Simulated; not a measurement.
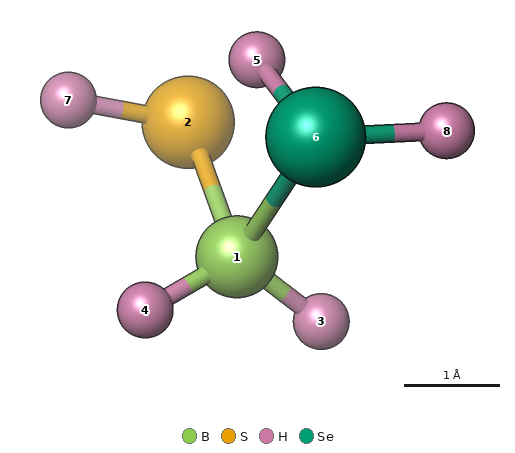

Fig. 1: The structure as given in the input (ball-and-stick view, seen at a tilt; atoms are numbered from 1 in the order of the input). Bond lengths as drawn: B–H 1.22 Å, B–S 1.98 Å, B–Se 2.17 Å, H–S 1.36 Å and H–Se 1.49 to 1.72 Å.

Molecular dynamics, with input and output: BH₅SeS (part 1 of 4)

BH₅SeS, computed with UKS PBE/def2-SVP.

It belongs to a series of runs on one base structure; here: dynamics from the highest image of the converged band. Figures and captions count atoms from 1; the log counts them from 0 in places.

## The input
```yaml
crystal:
  periodic: [false, false, false]
  atoms:
    - { symbol: B, position_ang: [-0.651402, -0.471487, -0.171524] }
    - { symbol: S, position_ang: [0.959468, -0.192877, -1.291675] }
    - { symbol: H, position_ang: [-0.680008, -1.619095, 0.226475] }
    - { symbol: H, position_ang: [-1.655307, -0.007473, -0.677213] }
    - { symbol: H, position_ang: [1.007425, 0.750791, 0.18992] }
    - { symbol: Se, position_ang: [-0.132213, 0.835664, 1.480988] }
    - { symbol: H, position_ang: [0.509104, 0.875344, -2.009224] }
    - { symbol: H, position_ang: [0.642936, -0.170865, 2.252154] }
magnetization:
  spin_polarized: true
basis:
  gaussian: { orbitals: def2-SVP }
hamiltonian:
  xc: pbe
md:
  timestep: 0.5
  n_steps: 200
  ensemble: nve
  temperature: 300.0
  initial_velocities: maxwell_boltzmann
  seed: 4226
```

Launched with:
```bash
dft run input.yaml --threads 2 --pin off --max-ram 3072MiB --backend cpu --events-out ev --progress --plain --runs-dir out
```

## The program's output
```
Engine: dft, x86_64-unknown-linux-gnu
Functional definition: PBE
  parameter kappa = 0.804
  parameter beta = 0.06672455060314922
  exchange = pbe_x(kappa = kappa, mu = beta*pi^2/3)
  correlation = pbe_c(beta = beta)
995 factors; their error is unknown
mean field evaluation 1: about -76911.0929 eV, gradient 2.4e1 eV
mean field evaluation 2: about -76905.9177 eV, gradient 3.5e1 eV
mean field evaluation 4: about -76914.8089 eV, gradient 2.7e0 eV
mean field evaluation 8: about -76914.8561 eV, gradient 3.9e-2 eV
mean field evaluation 16: about -76914.7380 eV, gradient 2.4e-5 eV
mean field -76914.73804635 eV, -2826.5644885213 hartree, gradient 2.4e-5 eV, S^2 0.000000; 0 other end points of the search recorded, 0 dependent functions left out
the calculation of the forces begins
reference -76914.73807568 eV, -2826.5644895992 hartree; 30, 30 occupied and 59, 59 virtual orbitals, 995 factors
md step     0: t =     0.00 fs  T =   300.0 K  F+E_penalty+E_count = -76914.73804635 eV  E_kin = 0.232668 eV  conserved = -76914.50537835 eV  (29 SCF iters)
these checks for a lower state are left out or cut short: starts, cluster_reference, orbital_swaps, neighbouring_geometries, increment
995 factors; their error is unknown
mean field -76914.73607144 eV, -2826.5644159446 hartree, gradient 7.5e-5 eV, S^2 0.000000; 0 other end points of the search recorded, 0 dependent functions left out
the calculation of the forces begins
reference -76914.73610081 eV, -2826.5644170241 hartree; 30, 30 occupied and 59, 59 virtual orbitals, 995 factors
md step     1: t =     0.50 fs  T =   297.5 K  F+E_penalty+E_count = -76914.73607144 eV  E_kin = 0.230716 eV  conserved = -76914.50535562 eV  (27 SCF iters)
[... from here on the SCF iterations and repeated set-up lines of each step are left out, up to the last step ...]
md step     2: t =     1.00 fs  T =   290.1 K  F+E_penalty+E_count = -76914.73029386 eV  E_kin = 0.225000 eV  conserved = -76914.50529414 eV  (28 SCF iters)
md step     3: t =     1.50 fs  T =   279.1 K  F+E_penalty+E_count = -76914.72167362 eV  E_kin = 0.216468 eV  conserved = -76914.50520556 eV  (28 SCF iters)
md step     4: t =     2.00 fs  T =   266.2 K  F+E_penalty+E_count = -76914.71159218 eV  E_kin = 0.206482 eV  conserved = -76914.50511011 eV  (28 SCF iters)
md step     5: t =     2.50 fs  T =   253.4 K  F+E_penalty+E_count = -76914.70153701 eV  E_kin = 0.196506 eV  conserved = -76914.50503106 eV  (28 SCF iters)
md step     6: t =     3.00 fs  T =   242.1 K  F+E_penalty+E_count = -76914.69273990 eV  E_kin = 0.187752 eV  conserved = -76914.50498804 eV  (27 SCF iters)
md step     7: t =     3.50 fs  T =   233.2 K  F+E_penalty+E_count = -76914.68587572 eV  E_kin = 0.180886 eV  conserved = -76914.50499022 eV  (27 SCF iters)
md step     8: t =     4.00 fs  T =   226.8 K  F+E_penalty+E_count = -76914.68092184 eV  E_kin = 0.175889 eV  conserved = -76914.50503319 eV  (27 SCF iters)
md step     9: t =     4.50 fs  T =   221.9 K  F+E_penalty+E_count = -76914.67722418 eV  E_kin = 0.172124 eV  conserved = -76914.50510065 eV  (27 SCF iters)
md step    10: t =     5.00 fs  T =   217.4 K  F+E_penalty+E_count = -76914.67374430 eV  E_kin = 0.168573 eV  conserved = -76914.50517086 eV  (27 SCF iters)
md step    11: t =     5.50 fs  T =   211.7 K  F+E_penalty+E_count = -76914.66939760 eV  E_kin = 0.164175 eV  conserved = -76914.50522290 eV  (27 SCF iters)
md step    12: t =     6.00 fs  T =   203.9 K  F+E_penalty+E_count = -76914.66337705 eV  E_kin = 0.158134 eV  conserved = -76914.50524293 eV  (27 SCF iters)
md step    13: t =     6.50 fs  T =   193.6 K  F+E_penalty+E_count = -76914.65537198 eV  E_kin = 0.150145 eV  conserved = -76914.50522685 eV  (26 SCF iters)
md step    14: t =     7.00 fs  T =   181.1 K  F+E_penalty+E_count = -76914.64563944 eV  E_kin = 0.140461 eV  conserved = -76914.50517888 eV  (28 SCF iters)
md step    15: t =     7.50 fs  T =   167.4 K  F+E_penalty+E_count = -76914.63493739 eV  E_kin = 0.129827 eV  conserved = -76914.50511027 eV  (28 SCF iters)
md step    16: t =     8.00 fs  T =   153.8 K  F+E_penalty+E_count = -76914.62435383 eV  E_kin = 0.119319 eV  conserved = -76914.50503496 eV  (28 SCF iters)
md step    17: t =     8.50 fs  T =   142.0 K  F+E_penalty+E_count = -76914.61508715 eV  E_kin = 0.110120 eV  conserved = -76914.50496689 eV  (28 SCF iters)
md step    18: t =     9.00 fs  T =   133.2 K  F+E_penalty+E_count = -76914.60822407 eV  E_kin = 0.103306 eV  conserved = -76914.50491780 eV  (28 SCF iters)
md step    19: t =     9.50 fs  T =   128.5 K  F+E_penalty+E_count = -76914.60455203 eV  E_kin = 0.099656 eV  conserved = -76914.50489554 eV  (28 SCF iters)
md step    20: t =    10.00 fs  T =   128.3 K  F+E_penalty+E_count = -76914.60443024 eV  E_kin = 0.099527 eV  conserved = -76914.50490373 eV  (28 SCF iters)
md step    21: t =    10.50 fs  T =   132.5 K  F+E_penalty+E_count = -76914.60773082 eV  E_kin = 0.102790 eV  conserved = -76914.50494084 eV  (30 SCF iters)
md step    22: t =    11.00 fs  T =   140.4 K  F+E_penalty+E_count = -76914.61385802 eV  E_kin = 0.108856 eV  conserved = -76914.50500213 eV  (28 SCF iters)
md step    23: t =    11.50 fs  T =   150.5 K  F+E_penalty+E_count = -76914.62183665 eV  E_kin = 0.116759 eV  conserved = -76914.50507743 eV  (28 SCF iters)
md step    24: t =    12.00 fs  T =   161.6 K  F+E_penalty+E_count = -76914.63047048 eV  E_kin = 0.125316 eV  conserved = -76914.50515413 eV  (28 SCF iters)
md step    25: t =    12.50 fs  T =   171.9 K  F+E_penalty+E_count = -76914.63854462 eV  E_kin = 0.133326 eV  conserved = -76914.50521826 eV  (28 SCF iters)
md step    26: t =    13.00 fs  T =   180.2 K  F+E_penalty+E_count = -76914.64504580 eV  E_kin = 0.139788 eV  conserved = -76914.50525739 eV  (28 SCF iters)
md step    27: t =    13.50 fs  T =   185.8 K  F+E_penalty+E_count = -76914.64935718 eV  E_kin = 0.144094 eV  conserved = -76914.50526356 eV  (28 SCF iters)
md step    28: t =    14.00 fs  T =   188.4 K  F+E_penalty+E_count = -76914.65138032 eV  E_kin = 0.146144 eV  conserved = -76914.50523602 eV  (27 SCF iters)
md step    29: t =    14.50 fs  T =   188.7 K  F+E_penalty+E_count = -76914.65154293 eV  E_kin = 0.146360 eV  conserved = -76914.50518245 eV  (28 SCF iters)
md step    30: t =    15.00 fs  T =   187.7 K  F+E_penalty+E_count = -76914.65067523 eV  E_kin = 0.145557 eV  conserved = -76914.50511838 eV  (28 SCF iters)
md step    31: t =    15.50 fs  T =   186.6 K  F+E_penalty+E_count = -76914.64977324 eV  E_kin = 0.144711 eV  conserved = -76914.50506176 eV  (27 SCF iters)
md step    32: t =    16.00 fs  T =   186.6 K  F+E_penalty+E_count = -76914.64971521 eV  E_kin = 0.144686 eV  conserved = -76914.50502896 eV  (26 SCF iters)
md step    33: t =    16.50 fs  T =   188.2 K  F+E_penalty+E_count = -76914.65101115 eV  E_kin = 0.145982 eV  conserved = -76914.50502908 eV  (27 SCF iters)
md step    34: t =    17.00 fs  T =   191.6 K  F+E_penalty+E_count = -76914.65366446 eV  E_kin = 0.148604 eV  conserved = -76914.50506068 eV  (28 SCF iters)
md step    35: t =    17.50 fs  T =   196.1 K  F+E_penalty+E_count = -76914.65718822 eV  E_kin = 0.152074 eV  conserved = -76914.50511453 eV  (28 SCF iters)
md step    36: t =    18.00 fs  T =   200.6 K  F+E_penalty+E_count = -76914.66075636 eV  E_kin = 0.155582 eV  conserved = -76914.50517445 eV  (28 SCF iters)
md step    37: t =    18.50 fs  T =   204.0 K  F+E_penalty+E_count = -76914.66344447 eV  E_kin = 0.158219 eV  conserved = -76914.50522498 eV  (28 SCF iters)
md step    38: t =    19.00 fs  T =   205.3 K  F+E_penalty+E_count = -76914.66447592 eV  E_kin = 0.159222 eV  conserved = -76914.50525364 eV  (29 SCF iters)
md step    39: t =    19.50 fs  T =   203.9 K  F+E_penalty+E_count = -76914.66341547 eV  E_kin = 0.158161 eV  conserved = -76914.50525452 eV  (28 SCF iters)
md step    40: t =    20.00 fs  T =   199.9 K  F+E_penalty+E_count = -76914.66026540 eV  E_kin = 0.155037 eV  conserved = -76914.50522807 eV  (28 SCF iters)
md step    41: t =    20.50 fs  T =   193.8 K  F+E_penalty+E_count = -76914.65545852 eV  E_kin = 0.150278 eV  conserved = -76914.50518093 eV  (28 SCF iters)
md step    42: t =    21.00 fs  T =   186.5 K  F+E_penalty+E_count = -76914.64975999 eV  E_kin = 0.144638 eV  conserved = -76914.50512235 eV  (28 SCF iters)
md step    43: t =    21.50 fs  T =   179.3 K  F+E_penalty+E_count = -76914.64411481 eV  E_kin = 0.139051 eV  conserved = -76914.50506355 eV  (28 SCF iters)
md step    44: t =    22.00 fs  T =   173.4 K  F+E_penalty+E_count = -76914.63947163 eV  E_kin = 0.134457 eV  conserved = -76914.50501497 eV  (28 SCF iters)
md step    45: t =    22.50 fs  T =   169.7 K  F+E_penalty+E_count = -76914.63661867 eV  E_kin = 0.131634 eV  conserved = -76914.50498458 eV  (28 SCF iters)
md step    46: t =    23.00 fs  T =   169.0 K  F+E_penalty+E_count = -76914.63605696 eV  E_kin = 0.131080 eV  conserved = -76914.50497652 eV  (29 SCF iters)
md step    47: t =    23.50 fs  T =   171.4 K  F+E_penalty+E_count = -76914.63792989 eV  E_kin = 0.132938 eV  conserved = -76914.50499154 eV  (29 SCF iters)
md step    48: t =    24.00 fs  T =   176.6 K  F+E_penalty+E_count = -76914.64201502 eV  E_kin = 0.136989 eV  conserved = -76914.50502585 eV  (28 SCF iters)
md step    49: t =    24.50 fs  T =   184.0 K  F+E_penalty+E_count = -76914.64778254 eV  E_kin = 0.142710 eV  conserved = -76914.50507222 eV  (28 SCF iters)
md step    50: t =    25.00 fs  T =   192.6 K  F+E_penalty+E_count = -76914.65451048 eV  E_kin = 0.149390 eV  conserved = -76914.50512087 eV  (28 SCF iters)
md step    51: t =    25.50 fs  T =   201.5 K  F+E_penalty+E_count = -76914.66143971 eV  E_kin = 0.156278 eV  conserved = -76914.50516124 eV  (29 SCF iters)
md step    52: t =    26.00 fs  T =   209.9 K  F+E_penalty+E_count = -76914.66794011 eV  E_kin = 0.162756 eV  conserved = -76914.50518441 eV  (29 SCF iters)
md step    53: t =    26.50 fs  T =   217.2 K  F+E_penalty+E_count = -76914.67365037 eV  E_kin = 0.168465 eV  conserved = -76914.50518510 eV  (28 SCF iters)
md step    54: t =    27.00 fs  T =   223.6 K  F+E_penalty+E_count = -76914.67855456 eV  E_kin = 0.173390 eV  conserved = -76914.50516476 eV  (28 SCF iters)
md step    55: t =    27.50 fs  T =   229.3 K  F+E_penalty+E_count = -76914.68296348 eV  E_kin = 0.177833 eV  conserved = -76914.50513064 eV  (28 SCF iters)
md step    56: t =    28.00 fs  T =   235.1 K  F+E_penalty+E_count = -76914.68740093 eV  E_kin = 0.182306 eV  conserved = -76914.50509449 eV  (28 SCF iters)
md step    57: t =    28.50 fs  T =   241.6 K  F+E_penalty+E_count = -76914.69242171 eV  E_kin = 0.187353 eV  conserved = -76914.50506894 eV  (28 SCF iters)
md step    58: t =    29.00 fs  T =   249.3 K  F+E_penalty+E_count = -76914.69841866 eV  E_kin = 0.193356 eV  conserved = -76914.50506300 eV  (28 SCF iters)
md step    59: t =    29.50 fs  T =   258.4 K  F+E_penalty+E_count = -76914.70548370 eV  E_kin = 0.200404 eV  conserved = -76914.50507931 eV  (28 SCF iters)
md step    60: t =    30.00 fs  T =   268.5 K  F+E_penalty+E_count = -76914.71336659 eV  E_kin = 0.208253 eV  conserved = -76914.50511353 eV  (28 SCF iters)
md step    61: t =    30.50 fs  T =   279.0 K  F+E_penalty+E_count = -76914.72153796 eV  E_kin = 0.216381 eV  conserved = -76914.50515672 eV  (28 SCF iters)
md step    62: t =    31.00 fs  T =   289.0 K  F+E_penalty+E_count = -76914.72932533 eV  E_kin = 0.224126 eV  conserved = -76914.50519939 eV  (26 SCF iters)
md step    63: t =    31.50 fs  T =   297.6 K  F+E_penalty+E_count = -76914.73606902 eV  E_kin = 0.230836 eV  conserved = -76914.50523265 eV  (28 SCF iters)
md step    64: t =    32.00 fs  T =   304.3 K  F+E_penalty+E_count = -76914.74125929 eV  E_kin = 0.236009 eV  conserved = -76914.50525078 eV  (26 SCF iters)
md step    65: t =    32.50 fs  T =   308.6 K  F+E_penalty+E_count = -76914.74462585 eV  E_kin = 0.239375 eV  conserved = -76914.50525133 eV  (27 SCF iters)
md step    66: t =    33.00 fs  T =   310.7 K  F+E_penalty+E_count = -76914.74617588 eV  E_kin = 0.240941 eV  conserved = -76914.50523516 eV  (27 SCF iters)
md step    67: t =    33.50 fs  T =   310.7 K  F+E_penalty+E_count = -76914.74618349 eV  E_kin = 0.240978 eV  conserved = -76914.50520530 eV  (27 SCF iters)
md step    68: t =    34.00 fs  T =   309.4 K  F+E_penalty+E_count = -76914.74513965 eV  E_kin = 0.239973 eV  conserved = -76914.50516659 eV  (27 SCF iters)
md step    69: t =    34.50 fs  T =   307.6 K  F+E_penalty+E_count = -76914.74366971 eV  E_kin = 0.238544 eV  conserved = -76914.50512572 eV  (26 SCF iters)
md step    70: t =    35.00 fs  T =   306.0 K  F+E_penalty+E_count = -76914.74242651 eV  E_kin = 0.237337 eV  conserved = -76914.50508981 eV  (26 SCF iters)
md step    71: t =    35.50 fs  T =   305.5 K  F+E_penalty+E_count = -76914.74197580 eV  E_kin = 0.236910 eV  conserved = -76914.50506576 eV  (26 SCF iters)
md step    72: t =    36.00 fs  T =   306.4 K  F+E_penalty+E_count = -76914.74269037 eV  E_kin = 0.237632 eV  conserved = -76914.50505827 eV  (26 SCF iters)
md step    73: t =    36.50 fs  T =   308.9 K  F+E_penalty+E_count = -76914.74467613 eV  E_kin = 0.239607 eV  conserved = -76914.50506895 eV  (26 SCF iters)
md step    74: t =    37.00 fs  T =   312.9 K  F+E_penalty+E_count = -76914.74774791 eV  E_kin = 0.242652 eV  conserved = -76914.50509601 eV  (26 SCF iters)
md step    75: t =    37.50 fs  T =   317.6 K  F+E_penalty+E_count = -76914.75146477 eV  E_kin = 0.246332 eV  conserved = -76914.50513298 eV  (26 SCF iters)
md step    76: t =    38.00 fs  T =   322.4 K  F+E_penalty+E_count = -76914.75522961 eV  E_kin = 0.250059 eV  conserved = -76914.50517075 eV  (26 SCF iters)
md step    77: t =    38.50 fs  T =   326.5 K  F+E_penalty+E_count = -76914.75843495 eV  E_kin = 0.253236 eV  conserved = -76914.50519900 eV  (26 SCF iters)
md step    78: t =    39.00 fs  T =   329.3 K  F+E_penalty+E_count = -76914.76062639 eV  E_kin = 0.255418 eV  conserved = -76914.50520853 eV  (26 SCF iters)
md step    79: t =    39.50 fs  T =   330.7 K  F+E_penalty+E_count = -76914.76164191 eV  E_kin = 0.256447 eV  conserved = -76914.50519495 eV  (26 SCF iters)
md step    80: t =    40.00 fs  T =   330.8 K  F+E_penalty+E_count = -76914.76167896 eV  E_kin = 0.256518 eV  conserved = -76914.50516070 eV  (26 SCF iters)
md step    81: t =    40.50 fs  T =   330.3 K  F+E_penalty+E_count = -76914.76125664 eV  E_kin = 0.256142 eV  conserved = -76914.50511504 eV  (26 SCF iters)
md step    82: t =    41.00 fs  T =   330.1 K  F+E_penalty+E_count = -76914.76107070 eV  E_kin = 0.255999 eV  conserved = -76914.50507157 eV  (26 SCF iters)
md step    83: t =    41.50 fs  T =   331.0 K  F+E_penalty+E_count = -76914.76178011 eV  E_kin = 0.256735 eV  conserved = -76914.50504467 eV  (26 SCF iters)
md step    84: t =    42.00 fs  T =   333.6 K  F+E_penalty+E_count = -76914.76379296 eV  E_kin = 0.258750 eV  conserved = -76914.50504310 eV  (26 SCF iters)
md step    85: t =    42.50 fs  T =   337.9 K  F+E_penalty+E_count = -76914.76713354 eV  E_kin = 0.262066 eV  conserved = -76914.50506731 eV  (28 SCF iters)
md step    86: t =    43.00 fs  T =   343.4 K  F+E_penalty+E_count = -76914.77143736 eV  E_kin = 0.266329 eV  conserved = -76914.50510880 eV  (26 SCF iters)
md step    87: t =    43.50 fs  T =   349.3 K  F+E_penalty+E_count = -76914.77607570 eV  E_kin = 0.270921 eV  conserved = -76914.50515499 eV  (26 SCF iters)
md step    88: t =    44.00 fs  T =   354.8 K  F+E_penalty+E_count = -76914.78035212 eV  E_kin = 0.275159 eV  conserved = -76914.50519280 eV  (26 SCF iters)
md step    89: t =    44.50 fs  T =   359.1 K  F+E_penalty+E_count = -76914.78369995 eV  E_kin = 0.278486 eV  conserved = -76914.50521393 eV  (27 SCF iters)
md step    90: t =    45.00 fs  T =   361.8 K  F+E_penalty+E_count = -76914.78581192 eV  E_kin = 0.280596 eV  conserved = -76914.50521628 eV  (27 SCF iters)
md step    91: t =    45.50 fs  T =   362.9 K  F+E_penalty+E_count = -76914.78667511 eV  E_kin = 0.281472 eV  conserved = -76914.50520335 eV  (27 SCF iters)
md step    92: t =    46.00 fs  T =   362.8 K  F+E_penalty+E_count = -76914.78652155 eV  E_kin = 0.281340 eV  conserved = -76914.50518108 eV  (27 SCF iters)
md step    93: t =    46.50 fs  T =   361.8 K  F+E_penalty+E_count = -76914.78573362 eV  E_kin = 0.280578 eV  conserved = -76914.50515578 eV  (27 SCF iters)
md step    94: t =    47.00 fs  T =   360.5 K  F+E_penalty+E_count = -76914.78474244 eV  E_kin = 0.279610 eV  conserved = -76914.50513254 eV  (27 SCF iters)
md step    95: t =    47.50 fs  T =   359.5 K  F+E_penalty+E_count = -76914.78394533 eV  E_kin = 0.278831 eV  conserved = -76914.50511454 eV  (27 SCF iters)
md step    96: t =    48.00 fs  T =   359.2 K  F+E_penalty+E_count = -76914.78364989 eV  E_kin = 0.278546 eV  conserved = -76914.50510355 eV  (27 SCF iters)
md step    97: t =    48.50 fs  T =   359.7 K  F+E_penalty+E_count = -76914.78403986 eV  E_kin = 0.278939 eV  conserved = -76914.50510126 eV  (29 SCF iters)
md step    98: t =    49.00 fs  T =   361.1 K  F+E_penalty+E_count = -76914.78515209 eV  E_kin = 0.280044 eV  conserved = -76914.50510786 eV  (29 SCF iters)
md step    99: t =    49.50 fs  T =   363.3 K  F+E_penalty+E_count = -76914.78686880 eV  E_kin = 0.281746 eV  conserved = -76914.50512306 eV  (29 SCF iters)
md step   100: t =    50.00 fs  T =   365.9 K  F+E_penalty+E_count = -76914.78892614 eV  E_kin = 0.283781 eV  conserved = -76914.50514478 eV  (29 SCF iters)
md step   101: t =    50.50 fs  T =   368.5 K  F+E_penalty+E_count = -76914.79095165 eV  E_kin = 0.285783 eV  conserved = -76914.50516868 eV  (29 SCF iters)
md step   102: t =    51.00 fs  T =   370.5 K  F+E_penalty+E_count = -76914.79253600 eV  E_kin = 0.287347 eV  conserved = -76914.50518861 eV  (29 SCF iters)
md step   103: t =    51.50 fs  T =   371.5 K  F+E_penalty+E_count = -76914.79333317 eV  E_kin = 0.288136 eV  conserved = -76914.50519712 eV  (29 SCF iters)
md step   104: t =    52.00 fs  T =   371.3 K  F+E_penalty+E_count = -76914.79317259 eV  E_kin = 0.287984 eV  conserved = -76914.50518900 eV  (30 SCF iters)
md step   105: t =    52.50 fs  T =   370.0 K  F+E_penalty+E_count = -76914.79214584 eV  E_kin = 0.286984 eV  conserved = -76914.50516210 eV  (29 SCF iters)
md step   106: t =    53.00 fs  T =   368.1 K  F+E_penalty+E_count = -76914.79063741 eV  E_kin = 0.285518 eV  conserved = -76914.50511983 eV  (29 SCF iters)
md step   107: t =    53.50 fs  T =   366.4 K  F+E_penalty+E_count = -76914.78927046 eV  E_kin = 0.284199 eV  conserved = -76914.50507142 eV  (29 SCF iters)
```

Run time: the PBE/def2-SVP dynamics run behind this (8 atoms in its input) took 3.2 min of wall time on 2 threads of Intel Xeon 6975P-C (Granite Rapids), with a peak memory of 0.17 GiB. The host was shared, and the program was a development build.
